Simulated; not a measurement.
# Layer-resolved density of states of five layers of stanene

The density of states of five layers of stanene, projected onto the atoms of each layer (PBE-D3(BJ), 12 × 12 k-points in the plane). Symbols along the top name the layers, the dashed line is the Fermi level. The brightest or darkest 1 % of values share one colour.

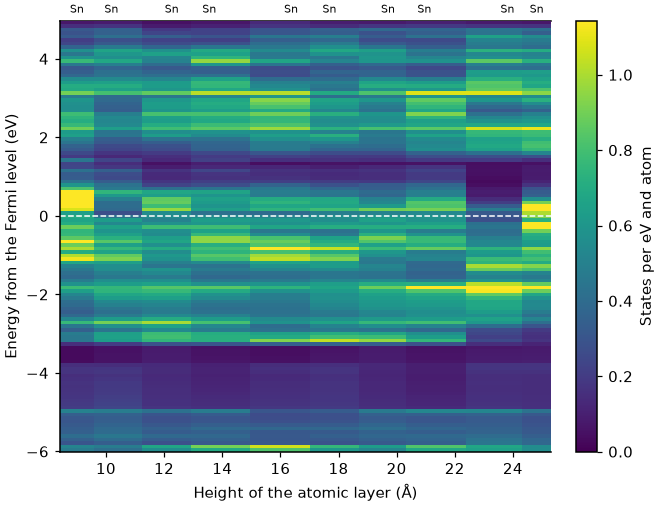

Within 1 eV of the Fermi level the lowest layer holds 0.91 states per eV and atom, the topmost 0.75 and the middle one 0.57. Spin–orbit coupling is left out. Whether such a sheet can be made isn't tested here.

Values given without a source come from calculations.

Cost of the run (SCF, bands and DOS, PBE-D3(BJ), Sn, 10 atoms, k-mesh 12×12×1, cutoff 420 eV): 72 s of wall time on 4 threads of Intel Xeon Platinum 8375C at 2.90GHz (Ice Lake), shared host.
